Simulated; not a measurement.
## Molecular dynamics of CH$_{7}$GeNTe (part 1 of 3)

- system: CH$_{7}$GeNTe
- method: RKS PBE/def2-SVP

It belongs to a series of runs on one base structure; here: dynamics from the highest image of the converged band. Figures and captions count atoms from 1; the log counts them from 0 in places.

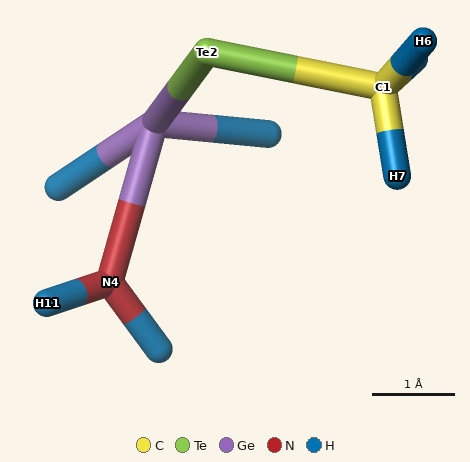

**Figure 1.** The structure as given in the input (stick view, seen at a tilt; atoms are numbered from 1 in the order of the input). Sticks mark near contacts.

### Key numbers

- outcome: finished
- mean temperature over the second half: 993 K
- trajectory: 200 steps, 100 fs
- ensemble: nve
- temperature in the input: 300.0 K
- time step: 0.5 fs
- potential energy (last step): −66430.5801 eV
- mean-field energy (last step): −66430.5801 eV
- largest force (length of the vector) (last step): 2.717 eV/Å
- hardware: 2 threads of Intel Xeon (Emerald Rapids), 16 GiB of memory available, shared host
- wall time: 6.3 min (CPU time 12 min)
- peak memory: 0.19 GiB

### Remarks

So short a trajectory is not equilibrated.

### Input
```yaml
crystal:
  periodic: [false, false, false]
  atoms:
    - { symbol: C, position_ang: [-1.81947, 1.301584, 0.87914] }
    - { symbol: Te, position_ang: [0.32056, 1.549876, 1.292128] }
    - { symbol: Ge, position_ang: [1.071817, -0.831147, 0.521808] }
    - { symbol: "N", position_ang: [1.617352, -0.994262, -1.417572] }
    - { symbol: H, position_ang: [-2.15201, 0.324017, 1.271833] }
    - { symbol: H, position_ang: [-2.346564, 2.117947, 1.40759] }
    - { symbol: H, position_ang: [-2.003202, 1.370127, -0.207414] }
    - { symbol: H, position_ang: [-0.276929, -1.635599, 0.428922] }
    - { symbol: H, position_ang: [2.280362, -1.679174, -0.22806] }
    - { symbol: H, position_ang: [1.022103, -1.245538, -2.222752] }
    - { symbol: H, position_ang: [2.35118, -0.334833, -1.704922] }
basis:
  gaussian: { orbitals: def2-SVP }
hamiltonian:
  xc: pbe
md:
  timestep: 0.5
  n_steps: 200
  ensemble: nve
  temperature: 300.0
  initial_velocities: maxwell_boltzmann
  seed: 11575
```

Launched with:
```bash
dft run input.yaml --threads 2 --pin off --max-ram 3072MiB --backend cpu --events-out ev --progress --plain --runs-dir out
```

### Log
```
Engine: dft, x86_64-unknown-linux-gnu
Functional definition: PBE
  parameter kappa = 0.804
  parameter beta = 0.06672455060314922
  exchange = pbe_x(kappa = kappa, mu = beta*pi^2/3)
  correlation = pbe_c(beta = beta)
1407 factors; their error is unknown
mean field evaluation 1: about -66414.3374 eV, gradient 8.2e1 eV
mean field evaluation 2: about -66322.3643 eV, gradient 1.7e2 eV
mean field evaluation 4: about -66427.5025 eV, gradient 2.8e1 eV
mean field evaluation 8: about -66429.9047 eV, gradient 3.4e-1 eV
mean field evaluation 16: about -66429.8427 eV, gradient 6.9e-4 eV
mean field -66429.84272923 eV, -2441.2516925346 hartree, gradient 3.5e-5 eV, S^2 0.000000; 0 other end points of the search recorded, 0 dependent functions left out
the calculation of the forces begins
reference -66429.84276929 eV, -2441.2516940068 hartree; 38, 38 occupied and 83, 83 virtual orbitals, 1407 factors
md step     0: t =     0.00 fs  T =   300.0 K  F+E_penalty+E_count = -66429.84272923 eV  E_kin = 0.349002 eV  conserved = -66429.49372723 eV  (31 SCF iters)
these checks for a lower state are left out or cut short: starts, cluster_reference, orbital_swaps, neighbouring_geometries, increment
1407 factors; their error is unknown
mean field -66429.83476942 eV, -2441.2514000170 hartree, gradient 1.0e-5 eV, S^2 0.000000; 0 other end points of the search recorded, 0 dependent functions left out
the calculation of the forces begins
reference -66429.83480942 eV, -2441.2514014871 hartree; 38, 38 occupied and 83, 83 virtual orbitals, 1407 factors
md step     1: t =     0.50 fs  T =   293.3 K  F+E_penalty+E_count = -66429.83476942 eV  E_kin = 0.341262 eV  conserved = -66429.49350758 eV  (32 SCF iters)
[... from here on the SCF iterations and repeated set-up lines of each step are left out, up to the last step ...]
md step     2: t =     1.00 fs  T =   275.6 K  F+E_penalty+E_count = -66429.81369031 eV  E_kin = 0.320584 eV  conserved = -66429.49310599 eV  (32 SCF iters)
md step     3: t =     1.50 fs  T =   251.8 K  F+E_penalty+E_count = -66429.78556884 eV  E_kin = 0.292902 eV  conserved = -66429.49266648 eV  (32 SCF iters)
md step     4: t =     2.00 fs  T =   227.7 K  F+E_penalty+E_count = -66429.75722118 eV  E_kin = 0.264915 eV  conserved = -66429.49230631 eV  (31 SCF iters)
md step     5: t =     2.50 fs  T =   208.2 K  F+E_penalty+E_count = -66429.73430564 eV  E_kin = 0.242204 eV  conserved = -66429.49210200 eV  (31 SCF iters)
md step     6: t =     3.00 fs  T =   196.0 K  F+E_penalty+E_count = -66429.72005795 eV  E_kin = 0.227969 eV  conserved = -66429.49208937 eV  (31 SCF iters)
md step     7: t =     3.50 fs  T =   191.2 K  F+E_penalty+E_count = -66429.71470576 eV  E_kin = 0.222445 eV  conserved = -66429.49226092 eV  (30 SCF iters)
md step     8: t =     4.00 fs  T =   191.7 K  F+E_penalty+E_count = -66429.71557338 eV  E_kin = 0.223002 eV  conserved = -66429.49257100 eV  (31 SCF iters)
md step     9: t =     4.50 fs  T =   193.4 K  F+E_penalty+E_count = -66429.71786437 eV  E_kin = 0.224935 eV  conserved = -66429.49292959 eV  (31 SCF iters)
md step    10: t =     5.00 fs  T =   191.6 K  F+E_penalty+E_count = -66429.71614900 eV  E_kin = 0.222944 eV  conserved = -66429.49320547 eV  (31 SCF iters)
md step    11: t =     5.50 fs  T =   183.3 K  F+E_penalty+E_count = -66429.70645681 eV  E_kin = 0.213205 eV  conserved = -66429.49325229 eV  (31 SCF iters)
md step    12: t =     6.00 fs  T =   168.1 K  F+E_penalty+E_count = -66429.68849612 eV  E_kin = 0.195516 eV  conserved = -66429.49298024 eV  (31 SCF iters)
md step    13: t =     6.50 fs  T =   149.9 K  F+E_penalty+E_count = -66429.66687056 eV  E_kin = 0.174415 eV  conserved = -66429.49245606 eV  (31 SCF iters)
md step    14: t =     7.00 fs  T =   135.7 K  F+E_penalty+E_count = -66429.64985597 eV  E_kin = 0.157913 eV  conserved = -66429.49194291 eV  (30 SCF iters)
md step    15: t =     7.50 fs  T =   132.0 K  F+E_penalty+E_count = -66429.64536094 eV  E_kin = 0.153603 eV  conserved = -66429.49175840 eV  (31 SCF iters)
md step    16: t =     8.00 fs  T =   141.1 K  F+E_penalty+E_count = -66429.65620278 eV  E_kin = 0.164174 eV  conserved = -66429.49202909 eV  (31 SCF iters)
md step    17: t =     8.50 fs  T =   159.6 K  F+E_penalty+E_count = -66429.67825438 eV  E_kin = 0.185675 eV  conserved = -66429.49257930 eV  (30 SCF iters)
md step    18: t =     9.00 fs  T =   180.4 K  F+E_penalty+E_count = -66429.70301141 eV  E_kin = 0.209922 eV  conserved = -66429.49308894 eV  (31 SCF iters)
md step    19: t =     9.50 fs  T =   196.9 K  F+E_penalty+E_count = -66429.72235923 eV  E_kin = 0.229022 eV  conserved = -66429.49333709 eV  (32 SCF iters)
md step    20: t =    10.00 fs  T =   205.2 K  F+E_penalty+E_count = -66429.73203041 eV  E_kin = 0.238734 eV  conserved = -66429.49329654 eV  (31 SCF iters)
md step    21: t =    10.50 fs  T =   205.6 K  F+E_penalty+E_count = -66429.73223172 eV  E_kin = 0.239166 eV  conserved = -66429.49306617 eV  (31 SCF iters)
md step    22: t =    11.00 fs  T =   200.7 K  F+E_penalty+E_count = -66429.72628282 eV  E_kin = 0.233517 eV  conserved = -66429.49276605 eV  (31 SCF iters)
md step    23: t =    11.50 fs  T =   194.5 K  F+E_penalty+E_count = -66429.71878678 eV  E_kin = 0.226305 eV  conserved = -66429.49248199 eV  (31 SCF iters)
md step    24: t =    12.00 fs  T =   190.8 K  F+E_penalty+E_count = -66429.71422708 eV  E_kin = 0.221965 eV  conserved = -66429.49226213 eV  (31 SCF iters)
md step    25: t =    12.50 fs  T =   192.5 K  F+E_penalty+E_count = -66429.71611522 eV  E_kin = 0.223978 eV  conserved = -66429.49213688 eV  (31 SCF iters)
md step    26: t =    13.00 fs  T =   201.4 K  F+E_penalty+E_count = -66429.72645875 eV  E_kin = 0.234330 eV  conserved = -66429.49212833 eV  (32 SCF iters)
md step    27: t =    13.50 fs  T =   217.6 K  F+E_penalty+E_count = -66429.74540165 eV  E_kin = 0.253155 eV  conserved = -66429.49224642 eV  (31 SCF iters)
md step    28: t =    14.00 fs  T =   239.5 K  F+E_penalty+E_count = -66429.77111520 eV  E_kin = 0.278646 eV  conserved = -66429.49246943 eV  (32 SCF iters)
md step    29: t =    14.50 fs  T =   264.3 K  F+E_penalty+E_count = -66429.80021552 eV  E_kin = 0.307491 eV  conserved = -66429.49272487 eV  (32 SCF iters)
md step    30: t =    15.00 fs  T =   288.9 K  F+E_penalty+E_count = -66429.82896187 eV  E_kin = 0.336072 eV  conserved = -66429.49288965 eV  (32 SCF iters)
md step    31: t =    15.50 fs  T =   311.5 K  F+E_penalty+E_count = -66429.85516854 eV  E_kin = 0.362336 eV  conserved = -66429.49283274 eV  (31 SCF iters)
md step    32: t =    16.00 fs  T =   333.2 K  F+E_penalty+E_count = -66429.88013441 eV  E_kin = 0.387631 eV  conserved = -66429.49250293 eV  (31 SCF iters)
md step    33: t =    16.50 fs  T =   358.7 K  F+E_penalty+E_count = -66429.90927639 eV  E_kin = 0.417265 eV  conserved = -66429.49201157 eV  (32 SCF iters)
md step    34: t =    17.00 fs  T =   394.3 K  F+E_penalty+E_count = -66429.95031514 eV  E_kin = 0.458696 eV  conserved = -66429.49161901 eV  (31 SCF iters)
md step    35: t =    17.50 fs  T =   445.1 K  F+E_penalty+E_count = -66430.00939377 eV  E_kin = 0.517834 eV  conserved = -66429.49156004 eV  (31 SCF iters)
md step    36: t =    18.00 fs  T =   512.1 K  F+E_penalty+E_count = -66430.08763377 eV  E_kin = 0.595775 eV  conserved = -66429.49185849 eV  (31 SCF iters)
md step    37: t =    18.50 fs  T =   591.8 K  F+E_penalty+E_count = -66430.18079234 eV  E_kin = 0.688475 eV  conserved = -66429.49231708 eV  (31 SCF iters)
md step    38: t =    19.00 fs  T =   678.6 K  F+E_penalty+E_count = -66430.28214998 eV  E_kin = 0.789454 eV  conserved = -66429.49269588 eV  (31 SCF iters)
md step    39: t =    19.50 fs  T =   767.8 K  F+E_penalty+E_count = -66430.38610438 eV  E_kin = 0.893224 eV  conserved = -66429.49288045 eV  (30 SCF iters)
md step    40: t =    20.00 fs  T =   857.1 K  F+E_penalty+E_count = -66430.49000223 eV  E_kin = 0.997098 eV  conserved = -66429.49290422 eV  (30 SCF iters)
md step    41: t =    20.50 fs  T =   946.3 K  F+E_penalty+E_count = -66430.59376485 eV  E_kin = 1.100896 eV  conserved = -66429.49286862 eV  (30 SCF iters)
md step    42: t =    21.00 fs  T =  1036.3 K  F+E_penalty+E_count = -66430.69840654 eV  E_kin = 1.205545 eV  conserved = -66429.49286119 eV  (30 SCF iters)
md step    43: t =    21.50 fs  T =  1127.6 K  F+E_penalty+E_count = -66430.80465179 eV  E_kin = 1.311726 eV  conserved = -66429.49292624 eV  (31 SCF iters)
md step    44: t =    22.00 fs  T =  1219.8 K  F+E_penalty+E_count = -66430.91215688 eV  E_kin = 1.419082 eV  conserved = -66429.49307502 eV  (31 SCF iters)
md step    45: t =    22.50 fs  T =  1311.7 K  F+E_penalty+E_count = -66431.01924763 eV  E_kin = 1.525945 eV  conserved = -66429.49330270 eV  (30 SCF iters)
md step    46: t =    23.00 fs  T =  1400.6 K  F+E_penalty+E_count = -66431.12293059 eV  E_kin = 1.629329 eV  conserved = -66429.49360129 eV  (31 SCF iters)
md step    47: t =    23.50 fs  T =  1482.9 K  F+E_penalty+E_count = -66431.21901367 eV  E_kin = 1.725062 eV  conserved = -66429.49395178 eV  (31 SCF iters)
md step    48: t =    24.00 fs  T =  1554.2 K  F+E_penalty+E_count = -66431.30240951 eV  E_kin = 1.808099 eV  conserved = -66429.49431099 eV  (30 SCF iters)
md step    49: t =    24.50 fs  T =  1610.2 K  F+E_penalty+E_count = -66431.36785506 eV  E_kin = 1.873258 eV  conserved = -66429.49459657 eV  (31 SCF iters)
md step    50: t =    25.00 fs  T =  1647.4 K  F+E_penalty+E_count = -66431.41122388 eV  E_kin = 1.916528 eV  conserved = -66429.49469635 eV  (31 SCF iters)
md step    51: t =    25.50 fs  T =  1664.8 K  F+E_penalty+E_count = -66431.43121044 eV  E_kin = 1.936682 eV  conserved = -66429.49452863 eV  (30 SCF iters)
md step    52: t =    26.00 fs  T =  1664.5 K  F+E_penalty+E_count = -66431.43047448 eV  E_kin = 1.936340 eV  conserved = -66429.49413405 eV  (30 SCF iters)
md step    53: t =    26.50 fs  T =  1651.5 K  F+E_penalty+E_count = -66431.41497533 eV  E_kin = 1.921272 eV  conserved = -66429.49370334 eV  (30 SCF iters)
md step    54: t =    27.00 fs  T =  1631.3 K  F+E_penalty+E_count = -66431.39116959 eV  E_kin = 1.897702 eV  conserved = -66429.49346795 eV  (30 SCF iters)
md step    55: t =    27.50 fs  T =  1606.8 K  F+E_penalty+E_count = -66431.36271081 eV  E_kin = 1.869201 eV  conserved = -66429.49350939 eV  (29 SCF iters)
md step    56: t =    28.00 fs  T =  1577.9 K  F+E_penalty+E_count = -66431.32930416 eV  E_kin = 1.835614 eV  conserved = -66429.49369030 eV  (29 SCF iters)
md step    57: t =    28.50 fs  T =  1542.8 K  F+E_penalty+E_count = -66431.28863943 eV  E_kin = 1.794845 eV  conserved = -66429.49379481 eV  (30 SCF iters)
md step    58: t =    29.00 fs  T =  1500.6 K  F+E_penalty+E_count = -66431.23947504 eV  E_kin = 1.745763 eV  conserved = -66429.49371195 eV  (30 SCF iters)
md step    59: t =    29.50 fs  T =  1452.6 K  F+E_penalty+E_count = -66431.18329732 eV  E_kin = 1.689817 eV  conserved = -66429.49348027 eV  (29 SCF iters)
md step    60: t =    30.00 fs  T =  1401.7 K  F+E_penalty+E_count = -66431.12381596 eV  E_kin = 1.630607 eV  conserved = -66429.49320854 eV  (31 SCF iters)
md step    61: t =    30.50 fs  T =  1351.6 K  F+E_penalty+E_count = -66431.06536534 eV  E_kin = 1.572380 eV  conserved = -66429.49298511 eV  (31 SCF iters)
md step    62: t =    31.00 fs  T =  1305.5 K  F+E_penalty+E_count = -66431.01153517 eV  E_kin = 1.518688 eV  conserved = -66429.49284692 eV  (31 SCF iters)
md step    63: t =    31.50 fs  T =  1265.1 K  F+E_penalty+E_count = -66430.96453810 eV  E_kin = 1.471741 eV  conserved = -66429.49279665 eV  (30 SCF iters)
md step    64: t =    32.00 fs  T =  1231.2 K  F+E_penalty+E_count = -66430.92511332 eV  E_kin = 1.432286 eV  conserved = -66429.49282692 eV  (31 SCF iters)
md step    65: t =    32.50 fs  T =  1203.2 K  F+E_penalty+E_count = -66430.89262240 eV  E_kin = 1.399692 eV  conserved = -66429.49293025 eV  (31 SCF iters)
md step    66: t =    33.00 fs  T =  1179.4 K  F+E_penalty+E_count = -66430.86517960 eV  E_kin = 1.372085 eV  conserved = -66429.49309506 eV  (31 SCF iters)
md step    67: t =    33.50 fs  T =  1157.5 K  F+E_penalty+E_count = -66430.83986470 eV  E_kin = 1.346568 eV  conserved = -66429.49329622 eV  (31 SCF iters)
md step    68: t =    34.00 fs  T =  1134.4 K  F+E_penalty+E_count = -66430.81315802 eV  E_kin = 1.319671 eV  conserved = -66429.49348698 eV  (31 SCF iters)
md step    69: t =    34.50 fs  T =  1107.2 K  F+E_penalty+E_count = -66430.78169262 eV  E_kin = 1.288087 eV  conserved = -66429.49360601 eV  (31 SCF iters)
md step    70: t =    35.00 fs  T =  1074.2 K  F+E_penalty+E_count = -66430.74321566 eV  E_kin = 1.249615 eV  conserved = -66429.49360018 eV  (31 SCF iters)
md step    71: t =    35.50 fs  T =  1034.9 K  F+E_penalty+E_count = -66430.69738906 eV  E_kin = 1.203925 eV  conserved = -66429.49346421 eV  (31 SCF iters)
md step    72: t =    36.00 fs  T =   990.8 K  F+E_penalty+E_count = -66430.64586129 eV  E_kin = 1.152595 eV  conserved = -66429.49326607 eV  (30 SCF iters)
md step    73: t =    36.50 fs  T =   944.0 K  F+E_penalty+E_count = -66430.59125813 eV  E_kin = 1.098136 eV  conserved = -66429.49312183 eV  (30 SCF iters)
md step    74: t =    37.00 fs  T =   896.0 K  F+E_penalty+E_count = -66430.53549779 eV  E_kin = 1.042384 eV  conserved = -66429.49311339 eV  (31 SCF iters)
md step    75: t =    37.50 fs  T =   847.0 K  F+E_penalty+E_count = -66430.47860143 eV  E_kin = 0.985382 eV  conserved = -66429.49321919 eV  (31 SCF iters)
md step    76: t =    38.00 fs  T =   795.7 K  F+E_penalty+E_count = -66430.41897285 eV  E_kin = 0.925640 eV  conserved = -66429.49333327 eV  (30 SCF iters)
md step    77: t =    38.50 fs  T =   740.6 K  F+E_penalty+E_count = -66430.35491659 eV  E_kin = 0.861571 eV  conserved = -66429.49334542 eV  (31 SCF iters)
md step    78: t =    39.00 fs  T =   681.7 K  F+E_penalty+E_count = -66430.28623060 eV  E_kin = 0.793019 eV  conserved = -66429.49321192 eV  (31 SCF iters)
md step    79: t =    39.50 fs  T =   620.6 K  F+E_penalty+E_count = -66430.21490162 eV  E_kin = 0.721949 eV  conserved = -66429.49295282 eV  (31 SCF iters)
md step    80: t =    40.00 fs  T =   560.6 K  F+E_penalty+E_count = -66430.14483951 eV  E_kin = 0.652215 eV  conserved = -66429.49262407 eV  (31 SCF iters)
md step    81: t =    40.50 fs  T =   506.1 K  F+E_penalty+E_count = -66430.08105924 eV  E_kin = 0.588769 eV  conserved = -66429.49229049 eV  (32 SCF iters)
md step    82: t =    41.00 fs  T =   461.3 K  F+E_penalty+E_count = -66430.02868022 eV  E_kin = 0.536661 eV  conserved = -66429.49201873 eV  (30 SCF iters)
md step    83: t =    41.50 fs  T =   429.8 K  F+E_penalty+E_count = -66429.99188631 eV  E_kin = 0.500016 eV  conserved = -66429.49187012 eV  (30 SCF iters)
md step    84: t =    42.00 fs  T =   413.5 K  F+E_penalty+E_count = -66429.97297243 eV  E_kin = 0.481086 eV  conserved = -66429.49188651 eV  (30 SCF iters)
md step    85: t =    42.50 fs  T =   412.3 K  F+E_penalty+E_count = -66429.97169096 eV  E_kin = 0.479615 eV  conserved = -66429.49207612 eV  (31 SCF iters)
md step    86: t =    43.00 fs  T =   423.5 K  F+E_penalty+E_count = -66429.98511918 eV  E_kin = 0.492712 eV  conserved = -66429.49240717 eV  (31 SCF iters)
```
